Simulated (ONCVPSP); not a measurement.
Run report: Nd, pseudopotential generation

Neodymium (Nd, Z = 60), core [Kr] 4d10 4f3, reference valence 5s2 5p6 5d1 6s2, valence charge 11. Computed at this level: ONCV potential, PBE, scalar-relativistic, made with ONCVPSP 4.0.1.

## Input
```
# ATOM AND REFERENCE CONFIGURATION
# atsym  z   nc   nv     iexc    psfile
  Nd 60.00   10    4        4      upf
#
#   n    l    f
    1    0    2.00
    2    0    2.00
    2    1    6.00
    3    0    2.00
    3    1    6.00
    3    2   10.00
    4    0    2.00
    4    1    6.00
    4    2   10.00
    4    3    3.00
    5    0    2.00
    5    1    6.00
    5    2    1.00
    6    0    2.00
#
# PSEUDOPOTENTIAL AND OPTIMIZATION
# lmax
    2
#
#   l,   rc,      ep,       ncon, nbas, qcut
    0    1.95    0.00    4    8    4.80
    1    2.75    0.00    3    6    4.10
    2    2.65    0.00    5    9    3.60
#
# LOCAL POTENTIAL
# lloc, lpopt,  rc(5),   dvloc0
    4    5    1.70    0.00
#
# VANDERBILT-KLEINMAN-BYLANDER PROJECTORs
# l, nproj, debl
    0    2    2.60
    1    3    1.60
    2    3    0.90
#
# MODEL CORE CHARGE
# icmod, fcfact, rcfact
    0    0.00    0.00
#
# LOG DERIVATIVE ANALYSIS
# epsh1, epsh2, depsh
   -3.00    5.00    0.02
#
# OUTPUT GRID
# rlmax, drl
    6.00    0.01
#
# TEST CONFIGURATIONS
# ncnf
    4
# nvcnf
#   n    l    f
    4
    5    0    2.00
    5    1    6.00
    5    2    1.00
    6    0    1.00
#
    4
    5    0    2.00
    5    1    6.00
    5    2    1.00
    6    0    0.00
#
    4
    5    0    2.00
    5    1    6.00
    5    2    0.00
    6    0    0.00
#
    5
    5    0    2.00
    5    1    6.00
    5    2    1.00
    6    0    0.00
    6    1    1.00
#
```

Hardware: 1 CPU thread, shared host.

Command:
```bash
oncvpsp.x < Nd.dat > Nd.out
```

## The program's output (extracts)
```
ONCVPSP  (Optimized Norm-Conservinng Vanderbilt PSeudopotential)
scalar-relativistic version 4.0.1

#   n    l    f        energy (Ha)
    1    0    2.00    -1.5952789E+03
    2    0    2.00    -2.5822852E+02
    2    1    6.00    -2.3085099E+02
    3    0    2.00    -5.6244170E+01
    3    1    6.00    -4.7611718E+01
    3    2   10.00    -3.5639147E+01
    4    0    2.00    -1.1385485E+01
    4    1    6.00    -8.5527815E+00
    4    2   10.00    -4.5249243E+00
    4    3    3.00    -2.5372313E-01
    5    0    2.00    -1.6059988E+00
    5    1    6.00    -9.0675296E-01
    5    2    1.00    -1.0746439E-01
    6    0    2.00    -1.4219234E-01

Reference configufation results
  iterations    26
  all-electron total energy (Ha)   -9.62391672D+03

Begin loop to  construct optimized pseudo wave functions
and semi-local pseudopoentials for all angular momenta

Calculating optimized projector #   1

 for l=   0

    Fraction of norm inside rc  0.858286
    Optimizing pswf for qcut=   4.80 a_B^-1,  ecut=  11.53 Ha
    Residual kinetic energy error=  4.82D-04 Ha

    Energy error per electron        Cutoff
         Ha          eV             Ha
         0.01000     0.27211        8.12
         0.00100     0.02721       10.82
         0.00010     0.00272       36.51
         0.00001     0.00027       48.22

Calculating optimized projector #   2

 for l=   0

    Fraction of norm inside rc  0.043207
    Optimizing pswf for qcut=   4.80 a_B^-1,  ecut=  11.53 Ha
    Residual kinetic energy error=  1.65D-04 Ha

    Energy error per electron        Cutoff
         Ha          eV             Ha
         0.01000     0.27211        6.17
         0.00100     0.02721        9.46
         0.00010     0.00272       12.31
         0.00001     0.00027       30.74

   Wellstate for l =  1  n =  7
     eigenvalue =   0.6932
     asymptotic potential =   1.1932
     half-point radius =  5.9258

   Wellstate for l =  1  n =  8
     eigenvalue =   2.2932
     asymptotic potential =   2.7932
     half-point radius =  4.8309

Calculating optimized projector #   1

 for l=   1

    Fraction of norm inside rc  0.949251
    Optimizing pswf for qcut=   4.11 a_B^-1,  ecut=   8.43 Ha
    Residual kinetic energy error=  2.65D-06 Ha

    Energy error per electron        Cutoff
         Ha          eV             Ha
         0.01000     0.27211        4.54
         0.00100     0.02721        5.89
         0.00010     0.00272        6.90
         0.00001     0.00027        7.89

Calculating optimized projector #   2

 for l=   1

    Fraction of norm inside rc  0.171803
    Optimizing pswf for qcut=   4.11 a_B^-1,  ecut=   8.43 Ha
    Residual kinetic energy error=  5.42D-06 Ha

    Energy error per electron        Cutoff
         Ha          eV             Ha
         0.01000     0.27211        4.31
         0.00100     0.02721        5.71
         0.00010     0.00272        6.82
         0.00001     0.00027        7.85

Calculating optimized projector #   3

 for l=   1

    Fraction of norm inside rc  0.179680
    Optimizing pswf for qcut=   4.11 a_B^-1,  ecut=   8.43 Ha
    Residual kinetic energy error=  5.31D-05 Ha

    Energy error per electron        Cutoff
         Ha          eV             Ha
         0.01000     0.27211        5.07
         0.00100     0.02721        5.87
         0.00010     0.00272        7.48
         0.00001     0.00027       19.39

   Wellstate for l =  2  n =  7
     eigenvalue =   0.7925
     asymptotic potential =   1.2925
     half-point radius =  6.9924

   Wellstate for l =  2  n =  7
     eigenvalue =   1.6925
     asymptotic potential =   2.1925
     half-point radius =  4.6621

Calculating optimized projector #   1

 for l=   2

    Fraction of norm inside rc  0.511104
    Optimizing pswf for qcut=   3.60 a_B^-1,  ecut=   6.49 Ha
    Residual kinetic energy error=  1.07D-03 Ha

    Energy error per electron        Cutoff
         Ha          eV             Ha
         0.01000     0.27211        4.74
         0.00100     0.02721        6.75
         0.00010     0.00272       19.27
         0.00001     0.00027       38.06

Calculating optimized projector #   2

 for l=   2

    Fraction of norm inside rc  0.114558
    Optimizing pswf for qcut=   3.60 a_B^-1,  ecut=   6.49 Ha
    Residual kinetic energy error=  1.81D-03 Ha

    Energy error per electron        Cutoff
         Ha          eV             Ha
         0.01000     0.27211        5.06
         0.00100     0.02721        6.91
         0.00010     0.00272       11.15
         0.00001     0.00027       21.95

Calculating optimized projector #   3

 for l=   2

    Fraction of norm inside rc  0.190366
    Optimizing pswf for qcut=   3.60 a_B^-1,  ecut=   6.49 Ha
    Residual kinetic energy error=  8.31D-03 Ha

    Energy error per electron        Cutoff
         Ha          eV             Ha
         0.01000     0.27211        6.31
         0.00100     0.02721        8.51
         0.00010     0.00272       13.52
         0.00001     0.00027       23.01

Construct Vanderbilt / Kleinmman-Bylander projectors

B matrix Hermiticity error, ll=   0
   1   2    1.1068E-04

  Orthonormal projector coefficients  7.3686E+00  1.2049E+00

B matrix Hermiticity error, ll=   1
   1   2   -1.2347E-04
   1   3    2.5191E-04
   2   3    8.7806E-05

  Orthonormal projector coefficients  4.5022E+00  1.0595E+00  1.2595E-01

B matrix Hermiticity error, ll=   2
   1   2   -4.2767E-05
   1   3   -9.9902E-05
   2   3   -4.3133E-05

  Orthonormal projector coefficients  5.0363E+00  2.9489E+00  5.4421E-01

Pseudoatom total energy  -34.181169

Diagnostic tests using Vanderbilt-Kleinman-Bylander pseudopotentials
  1 or more projectors used as specified by nproj input data

   l    rcore       rmatch      e in        delta e   norm test  slope test

   0   1.9536416   2.0129584  -1.6059988  -0.0000017   1.0001109   1.0001150
   0   1.9536416   2.0129584  -0.1421923   0.0000022   1.0000395   1.0000356

   1   2.7639347   2.8478538  -0.9067530  -0.0000021   1.0000857   1.0000827
   1   2.7639347   2.8478538   0.6932470   0.0000330   1.0001180   1.0001180
   1   2.7639347   2.8478538   2.2932470   0.0000048   1.0002316   1.0002316

   2   2.6505861   2.7310637  -0.1074644   0.0000006   1.0000365   1.0000440
   2   2.6505861   2.7310637   0.7925356   0.0000031   1.0001475   1.0001475
   2   2.6505861   2.7310637   1.6925356   0.0000235   1.0001694   1.0001694

 Testing for bound ghosts
   n   l    E NL Schr. Eq   E Basis Diag.   E Cutoff

   1   0       -1.606001       -1.605997     69.02
   2   0       -0.142190       -0.074741     69.02

   2   1       -0.906755       -0.906752     29.39

   3   2       -0.107464       -0.105118     78.81

 Testing for highly-localized positive-energy ghosts
       l    <radius>/rc     E Basis Diag.   E Cutoff

       0        0.599130        3.918503     69.02  WARNING - GHOST(+)

Test configuration 0

   n   l     f        eae           eps        diff
   1   0  2.0000-1595.27893241
   2   0  2.0000 -258.22852363
   2   1  6.0000 -230.85098872
   3   0  2.0000  -56.24417012
   3   1  6.0000  -47.61171756
   3   2 10.0000  -35.63914698
   4   0  2.0000  -11.38548548
   4   1  6.0000   -8.55278154
   4   2 10.0000   -4.52492427
   4   3  3.0000   -0.25372313
   5   0  2.0000   -1.60599877   -1.60600052   -1.74D-06
   5   1  6.0000   -0.90675296   -0.90675507   -2.11D-06
   5   2  1.0000   -0.10746439   -0.10746379    5.97D-07
   6   0  2.0000   -0.14219234   -0.14219016    2.18D-06

    Total energies and differences
      AE_ref= -9.62391672D+03  AE_tst= -9.62391672D+03  dif=  0.00D+00
      PS_ref= -3.41811694D+01  PS_tst= -3.41811694D+01  dif=  0.00D+00
      PSP excitation error=  0.00D+00

Test configuration 1

   n   l     f        eae           eps        diff
   1   0  2.0000-1595.50337012
   2   0  2.0000 -258.45194122
   2   1  6.0000 -231.07446748
   3   0  2.0000  -56.46731521
   3   1  6.0000  -47.83486956
   3   2 10.0000  -35.86228940
   4   0  2.0000  -11.60862349
   4   1  6.0000   -8.77591558
   4   2 10.0000   -4.74799998
   4   3  3.0000   -0.47643113
   5   0  2.0000   -1.82883847   -1.82996971   -1.13D-03
   5   1  6.0000   -1.12915552   -1.12999145   -8.36D-04
   5   2  1.0000   -0.31502535   -0.31520941   -1.84D-04
   6   0  1.0000   -0.32192991   -0.32181555    1.14D-04

    Total energies and differences
      AE_ref= -9.62391672D+03  AE_tst= -9.62368649D+03  dif=  2.30D-01
      PS_ref= -3.41811694D+01  PS_tst= -3.39509289D+01  dif=  2.30D-01
      PSP excitation error= -1.44D-05

Test configuration 2

   n   l     f        eae           eps        diff
   1   0  2.0000-1595.76699754
   2   0  2.0000 -258.71408187
   2   1  6.0000 -231.33670407
   3   0  2.0000  -56.72876458
   3   1  6.0000  -48.09633231
   3   2 10.0000  -36.12378197
   4   0  2.0000  -11.86995979
   4   1  6.0000   -9.03725107
   4   2 10.0000   -5.00925945
   4   3  3.0000   -0.73671241
   5   0  2.0000   -2.08884053   -2.09192738   -3.09D-03
   5   1  6.0000   -1.38717787   -1.38944474   -2.27D-03
   5   2  1.0000   -0.55287079   -0.55336582   -4.95D-04

    Total energies and differences
      AE_ref= -9.62391672D+03  AE_tst= -9.62326629D+03  dif=  6.50D-01
      PS_ref= -3.41811694D+01  PS_tst= -3.35309213D+01  dif=  6.50D-01
      PSP excitation error=  1.76D-04

Test configuration 3

   n   l     f        eae           eps        diff
   1   0  2.0000-1596.16804865
   2   0  2.0000 -259.11780044
   2   1  6.0000 -231.74043302
   3   0  2.0000  -57.12850911
   3   1  6.0000  -48.49611861
   3   2 10.0000  -36.52426469
   4   0  2.0000  -12.26811252
   4   1  6.0000   -9.43552955
   4   2 10.0000   -5.40785391
   4   3  3.0000   -1.13125752
   5   0  2.0000   -2.47858076   -2.48573316   -7.15D-03
   5   1  6.0000   -1.76578869   -1.77187936   -6.09D-03

    Total energies and differences
      AE_ref= -9.62391672D+03  AE_tst= -9.62254977D+03  dif=  1.37D+00
      PS_ref= -3.41811694D+01  PS_tst= -3.28129271D+01  dif=  1.37D+00
      PSP excitation error= -1.30D-03

Test configuration 4

   n   l     f        eae           eps        diff
   1   0  2.0000-1595.54544705
   2   0  2.0000 -258.49372379
   2   1  6.0000 -231.11622060
   3   0  2.0000  -56.50905754
   3   1  6.0000  -47.87660888
   3   2 10.0000  -35.90403947
   4   0  2.0000  -11.65047910
   4   1  6.0000   -8.81776797
   4   2 10.0000   -4.78982907
   4   3  3.0000   -0.51798134
   5   0  2.0000   -1.87072388   -1.87256673   -1.84D-03
   5   1  6.0000   -1.17006133   -1.17137382   -1.31D-03
   5   2  1.0000   -0.34762171   -0.34792773   -3.06D-04
   6   1  1.0000   -0.22581674   -0.22580764    9.10D-06

    Total energies and differences
      AE_ref= -9.62391672D+03  AE_tst= -9.62356797D+03  dif=  3.49D-01
      PS_ref= -3.41811694D+01  PS_tst= -3.38324448D+01  dif=  3.49D-01
      PSP excitation error=  1.90D-05
```

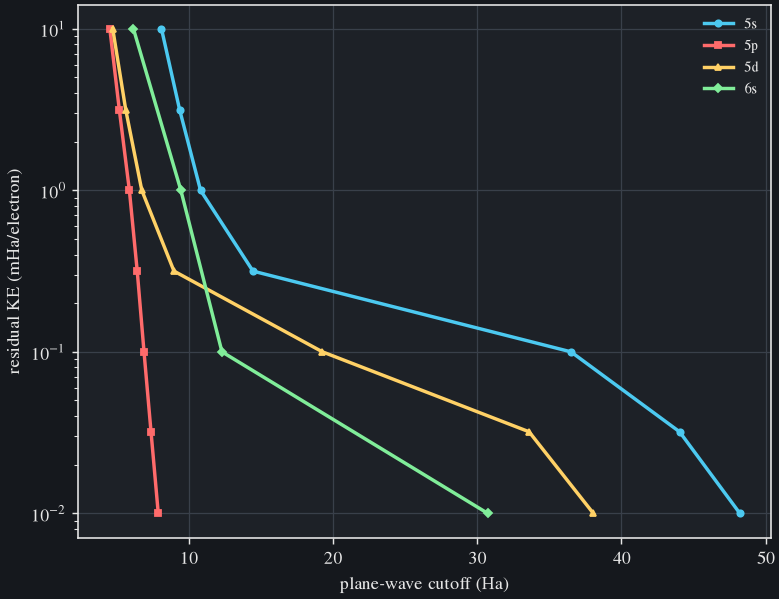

*Residual kinetic energy of the pseudo-waves (the first of each channel, and further valence shells) beyond the plane-wave cutoff, as the generator prints it.*

- Cutoffs for the occupied states: 11 Ha for 1 mHa and 37 Ha for 0.1 mHa per electron. The first is set by 5s.
- Cutoffs for 1 mHa per electron: 5s: 11 Ha; 6s: 9.5 Ha; 5d: 6.8 Ha; 5p: 5.9 Ha.

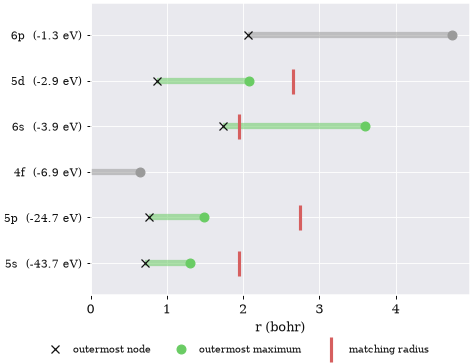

*Outer shells of the all-electron reference atom: each bar runs from the outermost node (or the nucleus) to the outermost maximum of u(r); the tick is the radius chosen for the pseudo-wave. Shells without a tick have no pseudo-wave of their own. Levels, nodes and maxima are from ld1.x, scalar-relativistic.*

- Radii against the shells: 5s: 1.95 bohr, outside the maximum; 5p: 2.75 bohr, outside the maximum; 6s: 1.95 bohr, between node and maximum; 5d: 2.65 bohr, outside the maximum.

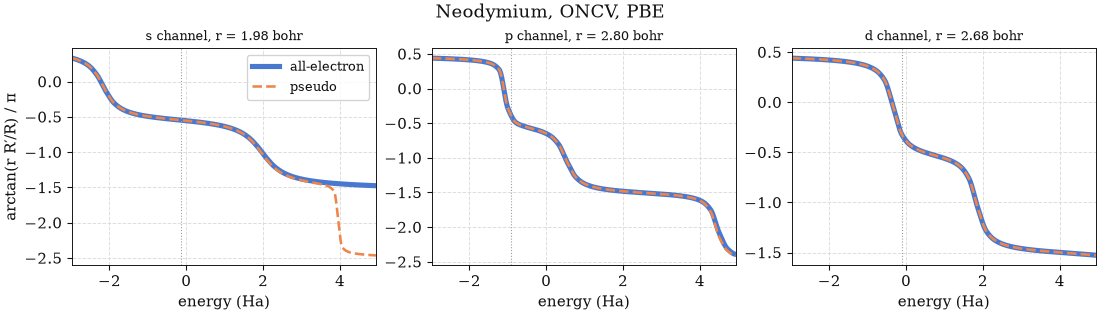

*Unwrapped phase arctan(r R′/R) in units of π against energy, all-electron (solid) and pseudo (dashed); the pseudo phase is matched to the all-electron one at the reference energy. Here R(r) is the radial function. A near-vertical step is a level narrower than the spacing of the points behind the curves. The dotted line marks the reference energy of the channel. Not drawn: f: not judged.*

- Range over which the phases agree within 0.05 rad: s: up to about 1.9 Ha; p: up to about 4.2 Ha; d: over the whole range drawn.
- Ghost states: Going away from the reference energies, the phases part by more than π/2 in: s at about 4.0 Ha (above its reference energy, pseudo phase lower, at the flagged ghost). Such a step is either a state that only one of the two atoms has or an ordinary level shifted in energy. The separate test gives: no bound ghost flagged; GHOST(+) flagged for s at 106.6 eV.

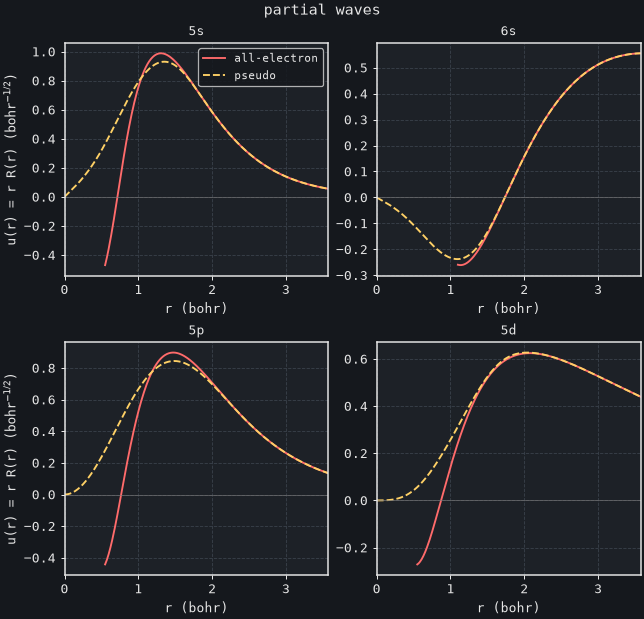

*All-electron valence functions (solid) with their pseudo partners (dashed). The innermost oscillations of some all-electron curves aren't drawn. Reference configuration 5s2 5p6 5d1 6s2.*

- Matching radii: 5s at 1.95 bohr; 6s at 1.95 bohr; 5p at 2.75 bohr; 5d at 2.65 bohr. The curves merge smoothly, so the plot gives these only roughly.
- Nodes of the pseudo-waves: 5s has no node; 6s has a node at about 1.7 bohr; 5p has no node; 5d has no node. A node in 6s is expected, since a lower shell of the same l is also in the valence and the two must stay orthogonal.

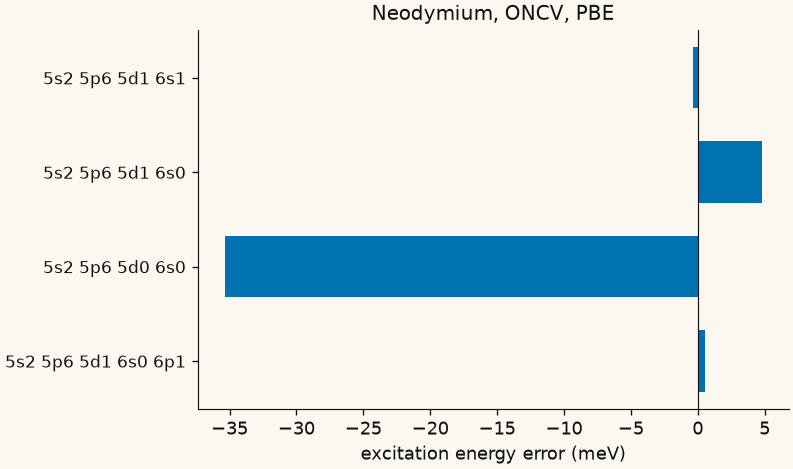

*Errors, all-electron minus pseudo, of the energies of valence configurations relative to the unpolarised reference 5s2 5p6 5d1 6s2.*

- Worst configuration: 5s2 5p6 5d0 6s0 (charge +3): the error is -35 meV on an all-electron energy of +37.20 eV relative to the reference, or 0.095 %.
- Configurations within 10 meV and within 50 meV: 3 and 4 of 4.
- Errors in meV: 5s2 5p6 5d1 6s1: -0.4; 5s2 5p6 5d1 6s0: +4.8; 5s2 5p6 5d0 6s0: -35; 5s2 5p6 5d1 6s0 6p1: +0.5.

## Key numbers

- outcome: generated
- cutoffs needed: 11 Ha and 37 Ha (the cutoffs at which the residual kinetic energy of the hardest occupied pseudo-wave falls to 1 and 0.1 mHa per electron)
- ghost test: no bound ghost flagged; GHOST(+) flagged for s at 106.6 eV
- largest excitation error: -35 meV (all-electron minus pseudo) for 5s2 5p6 5d0 6s0, out of 4 test configurations
- range over which the phases arctan(r R′/R) at the test radius agree within 0.05 rad (a looser test near the poles than one of phase shifts): s: up to about 1.9 Ha; p: up to about 4.2 Ha; d: over the whole range computed; f: not judged, local potential alone
- wall time: 5.6 s

## Notes

The open f shell is frozen into the core, so the potential fits one valence alone and carries no f magnetism.
